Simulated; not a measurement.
# States layer by layer in Si/Pb(110)

The density of states of Si/Pb(110), projected onto the atoms of each layer (PBE, 3 × 5 k-points in the plane). Symbols along the top name the layers, the dashed line is the Fermi level. The brightest or darkest 1 % of values share one colour.

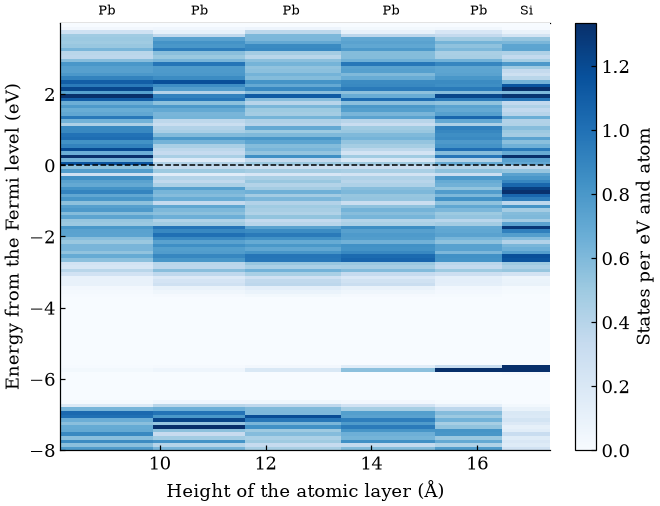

Within 1 eV of the Fermi level several layers, among them the Si one at 16.9 Å, have the most states, 0.84 per eV and atom, and the Pb layers at 10.8 and 14.4 Å the fewest, 0.46. There is one Si atom to 69.3 Å² of surface. Si sits on the upper face alone. The lower face is bare. Spin–orbit coupling is left out.

Unless a measurement is named, the values are calculated.

Measured cost: 6.3 min on 4 threads of Arm Neoverse V1, shared host (relaxation of atoms and DOS, PBE, SiPb20, 21 atoms, k-mesh 3×5×1, cutoff 420 eV).
